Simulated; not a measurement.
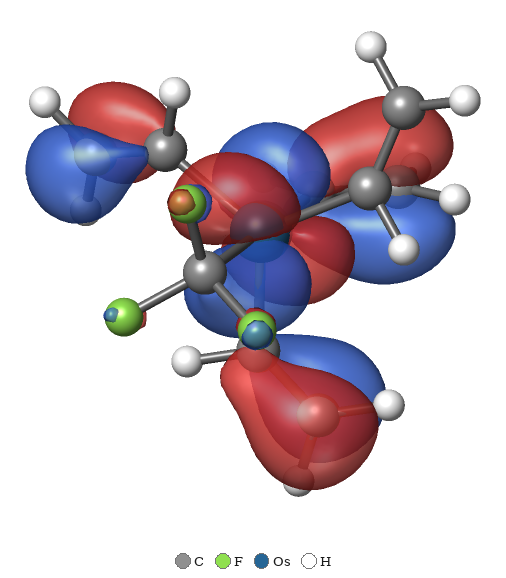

Figure. C$_{9}$H$_{12}$F$_{3}$Os (SMILES C=[CH][Os-]([CH]=C)([CH]=C)([CH]=C)[C](F)(F)F) (charge −1). The HOMO at ±0.08 Å⁻³ᐟ² (blue and red are the two phases), seen at a tilt.

Geometry: PBE-D3(BJ)/def2-SVPD; core potentials replace the inner electrons of Os.

Method: isolated molecule in a Gaussian basis; Kohn-Sham density functional theory, functional PBE0.

The calculation's input:

```
crystal:
  periodic: [false, false, false]
  atoms:
    - symbol: C
      position_ang: [0.763515, -0.006083, -1.569632]
    - symbol: C
      position_ang: [1.996463, 0.453719, -1.893555]
    - symbol: C
      position_ang: [-1.349988, -0.043187, 2.185273]
    - symbol: C
      position_ang: [0.736089, 1.602613, 0.767811]
    - symbol: C
      position_ang: [0.686945, 2.902438, 0.399926]
    - symbol: C
      position_ang: [0.541927, -1.761986, 0.574616]
    - symbol: C
      position_ang: [1.755929, -2.195306, 0.979418]
    - symbol: C
      position_ang: [-1.889833, 0.136005, -0.793808]
    - symbol: C
      position_ang: [-2.566297, -0.752837, -1.558470]
    - symbol: F
      position_ang: [-0.549730, -0.045341, 3.338984]
    - symbol: F
      position_ang: [-2.183847, -1.154867, 2.380803]
    - symbol: F
      position_ang: [-2.215155, 1.040463, 2.406525]
    - symbol: Os
      position_ang: [-0.271760, -0.001829, 0.294570]
    - symbol: H
      position_ang: [0.218935, -0.498126, -2.408263]
    - symbol: H
      position_ang: [2.637554, 0.977967, -1.163771]
    - symbol: H
      position_ang: [2.423311, 0.341195, -2.908341]
    - symbol: H
      position_ang: [1.429515, 1.251221, 1.567134]
    - symbol: H
      position_ang: [0.009152, 3.255153, -0.390702]
    - symbol: H
      position_ang: [1.307046, 3.656584, 0.909159]
    - symbol: H
      position_ang: [-0.293474, -2.474164, 0.382538]
    - symbol: H
      position_ang: [2.589437, -1.502782, 1.164473]
    - symbol: H
      position_ang: [1.937291, -3.265416, 1.164935]
    - symbol: H
      position_ang: [-2.262906, 1.173877, -0.643891]
    - symbol: H
      position_ang: [-2.208062, -1.781944, -1.709366]
    - symbol: H
      position_ang: [-3.532002, -0.485480, -2.014948]
basis:
  gaussian: {orbitals: def2-SVPD}
total_charge: -1
hamiltonian: {xc: {name: PBE0}}
output: {forces: true, orbitals: {seedname: orbitals}}
```

Command:

```sh
dft run input.yaml --threads 8 --pin off --max-ram 20880MiB --events-out events.jsonl --progress --plain --runs-dir runs
```

Question: What is the character of this orbital?

Answer: Its weight (Hirshfeld) is mainly on Os13 (about 45 %), C7 (about 15 %), C2 (about 10 %) and C9 (about 5 %). Its energy is −2.13 eV.

The run behind this (25 atoms in its input) took 9.9 s of wall time on 8 threads of Intel Xeon 6975P-C (Granite Rapids). The host was shared, so the time is rough. The program was a development build.
